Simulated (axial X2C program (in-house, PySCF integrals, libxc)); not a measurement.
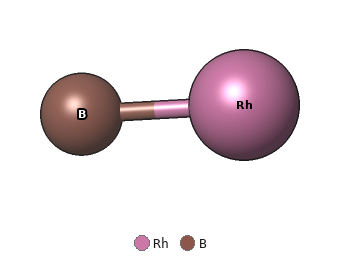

*The molecule at the reference distance of 1.736 Å.*

Run report: RhB⁺, relativistic diatomic calculation

System: RhB⁺, single determinant with Ω = 5/2.
Method: PBEsol, two-component X2C with atomic mean-field Coulomb and Gaunt terms, Rh dyall-cv3z, B dyall-v3z (cores contracted) (axial X2C program (in-house, PySCF integrals, libxc)).

### Input file
```
{"zs": [45, 5], "q": 1, "bas": ["dyall-cv3z", "dyall-v3z"], "levels": ["PBE0", "HF", "PBEsol"], "cc": true, "r0": 2.1, "thr": -2.0, "nmax": 90, "npts": 10, "nst": 2, "ntry": 6}
```

The line is the task of a batch: nuclear charges, charge, bases, the levels to run, a first guess of the distance and further settings. This report covers PBEsol with spin-orbit coupling. The log is that of the reference distance 1.736 Å.

Hardware: 1 thread of Intel Xeon (Sapphire Rapids), 64 GiB of memory available, shared host.

The run was one of a batch that the task file lists, launched with:
```bash
python <driver script> task.json out
```

### The program's output
```
two-component X2C + atomic mean field  PBEsol
basis functions 192  fitting functions 936  grid points 5073
iter        total energy     max residual
   1      -4803.262826047     3.70e-01
   2      -4803.263814478     2.84e-02
   3      -4803.267484623     1.29e-01
   4      -4803.268535826     3.06e-02
   5      -4803.268781739     1.79e-02
   6      -4803.268824383     1.00e-02
   7      -4803.268830668     1.42e-04
   8      -4803.268830969     4.38e-04
   9      -4803.268831192     3.04e-05
  10      -4803.268831208     1.04e-05
  11      -4803.268831209     1.98e-06
converged
one-electron -6744.73086584  Coulomb 2015.92452221  exact exchange 0.00000000  xc functional -140.62386065  nuclear repulsion 68.58575602  atomic mean-field constant -2.42438295
```

### The points of the curve

| R (Å) | E (hartree) | dipole (D; origin at the first atom, positive when the second is positive) | highest filled (eV) | lowest empty (eV) |
| --- | --- | --- | --- | --- |
| 1.632 | −4803.262245 | 0.48 | −13.39 | −13.10 |
| 1.684 | −4803.267287 | 0.66 | −13.25 | −12.96 |
| 1.736 | −4803.268831 | 0.84 | −13.11 | −12.82 |
| 1.797 | −4803.267259 | 1.06 | −12.96 | −12.67 |
| 1.857 | −4803.263007 | 1.28 | −12.81 | −12.52 |

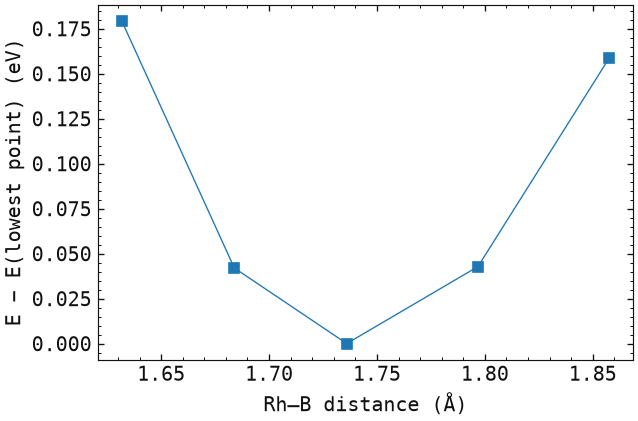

*Energy at 5 bond lengths, for one set of occupations held fixed; the line joins the points.*

A polynomial of degree 3 through 5 points gives rₑ = 1.737 Å, ωₑ = 854.9 cm⁻¹ and Bₑ = 0.5615 cm⁻¹. The minimum lies 5.85 eV below Rh⁺ + B, each computed as one determinant at the same level.

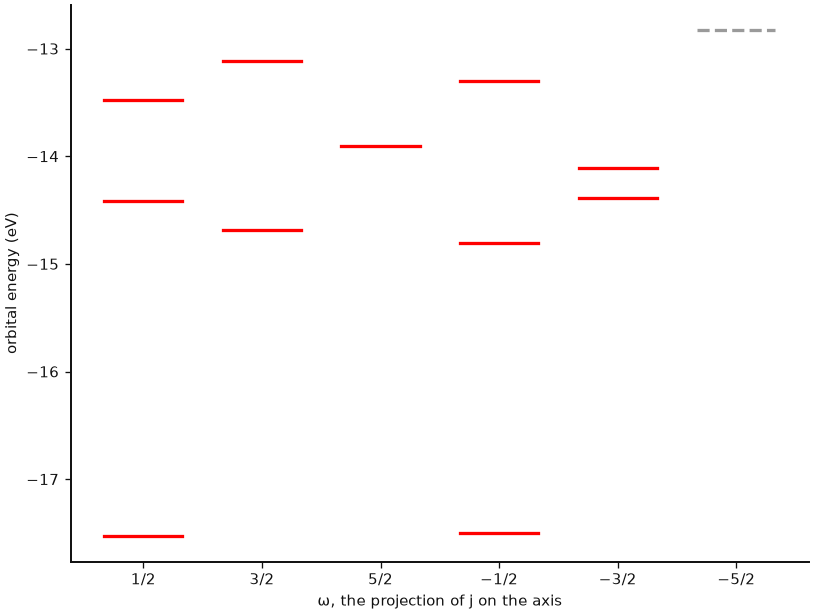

*Orbital energies near the frontier at 1.74 Å, filled (solid) and empty (dashed).*

The highest filled spinor (3/2; 99 % Rh d) lies at −13.11 eV, the lowest empty one (−5/2; 99 % Rh d) at −12.82 eV.

### Results in brief

- outcome: converged
- bond length rₑ: 1.737 Å
- ωₑ: 854.9 cm⁻¹
- energy at the minimum: −4803.26883 hartree
- depth below the fragments: 5.85 eV
- wall time: 8.6 s
- peak memory: 0.67 GiB

### Remarks

Caveats: 5 of the 10 points asked for were kept.
